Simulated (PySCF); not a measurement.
# C2H4Cl (SMILES [CH2]CCl): a first try and a second

Wanted: core ionisation energies of C2H4Cl, ADC(3)/pob-TZVP (sfX2C, core orbitals 1, max memory mb 1860, root kind cvs-ip).

The results are computed with PySCF 2.14.0.

## 1. The system as given

C2H4Cl has 7 atoms, charge 0, and is taken as a doublet. As SMILES, `[CH2]CCl`. The shape is that of a GFN2-xTB optimisation.

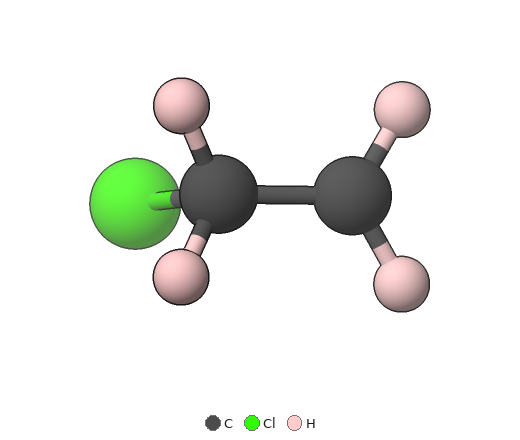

The structure, seen from a chosen angle (carbon dark grey, chlorine green, hydrogen pink).

## 2. The input as first written

Contents of run.py:

```python
from pyscf import gto, adc

mol = gto.M(
    atom=[
    ('C', (-0.667370, 0.344860, -0.484300)),
    ('C', (0.521330, 0.046720, 0.243200)),
    ('Cl', (0.376050, -1.732040, 0.927550)),
    ('H', (-0.771800, 0.034620, -1.507220)),
    ('H', (-1.544870, 0.696490, 0.025710)),
    ('H', (0.662030, 0.624990, 1.151160)),
    ('H', (1.424630, -0.015630, -0.356110)),
],
    basis='pb-tzvpx',
    verbose=3,
    max_memory=1860,
    spin=1,
)

mf = mol.UHF()
mf = mf.sfx2c1e()
mf.max_cycle = 100
mf = mf.newton()
mf.kernel()

myadc = adc.ADC(mf)
myadc.method = 'adc(3)'

myadc.method_type = 'ip'
myadc.ncvs = 1
e, vec, osc, x = myadc.kernel(nroots=1)

roots = e * 27.211386
print('root  energy (eV)  strength')
for i, (w, f) in enumerate(zip(roots, osc), 1):
    print('%3d %10.4f %10.5f' % (i, w, f))
```

Run with:

```console
$ OMP_NUM_THREADS=1 python run.py
```

Log:

```text
pyscf.lib.exceptions.BasisNotFoundError: pb-tzvpx
```

Wall time 0.46 s (1 thread of Intel Xeon 6975P-C (Granite Rapids), shared host); peak memory 0.11 GiB.

## 3. What went wrong

The input was rejected.

The log says `pyscf.lib.exceptions.BasisNotFoundError: pb-tzvpx`. The fault: the input text is malformed or holds a word that the program doesn't know.

## 4. Try two

Contents of job.py:

```python
from pyscf import gto, scf, adc

mol = gto.M(
    atom=[
    ('C', (-0.667370, 0.344860, -0.484300)),
    ('C', (0.521330, 0.046720, 0.243200)),
    ('Cl', (0.376050, -1.732040, 0.927550)),
    ('H', (-0.771800, 0.034620, -1.507220)),
    ('H', (-1.544870, 0.696490, 0.025710)),
    ('H', (0.662030, 0.624990, 1.151160)),
    ('H', (1.424630, -0.015630, -0.356110)),
],
    verbose=3,
    max_memory=1860,
    spin=1,
    basis='pob-tzvp',
)

myscf = scf.UHF(mol)
myscf = myscf.x2c()
myscf.max_cycle = 100
myscf = myscf.newton()
myscf.kernel()

myadc = adc.ADC(myscf)
myadc.method = 'adc(3)'

myadc.method_type = 'ip'
myadc.ncvs = 1
e, vec, osc, x = myadc.kernel(nroots=1)
myadc.analyze()
roots = e * 27.211386
print('root  energy (eV)  strength')
for i, (w, f) in enumerate(zip(roots, osc), 1):
    print('%3d %10.4f %10.5f' % (i, w, f))
```

Run with:

```console
$ OMP_NUM_THREADS=1 python job.py
```

Log:

```text
converged SCF energy = -538.788033838802  <S^2> = 0.77677329  2S+1 = 2.0265964
MP3 correlation energy of reference state (a.u.) = -0.51308419
root  energy (eV)  strength
  1  2840.3899    0.85670
```

It took 14 s on 1 thread of Intel Xeon 6975P-C (Granite Rapids), shared host; peak memory 0.86 GiB.

## 5. Summary of results

At ADC(3)/pob-TZVP (sfX2C, core orbitals 1, max memory mb 1860, root kind cvs-ip):

| quantity | value |
| --- | --- |
| dipole moment (Hartree–Fock density) | 2.71 D |
| HOMO energy (Hartree–Fock orbitals) (highest over α and β) | -9.93 eV |
| LUMO energy (Hartree–Fock orbitals) (lowest over α and β) | 3.42 eV |
| correlation energy | -513.1 mEh |
| ⟨S²⟩ | 0.777 |
| core ionisation energy | 2840.39 eV |

Mulliken charges of the mean-field density run from -0.38 on Cl3 to +0.17 on C2; they depend strongly on the basis.
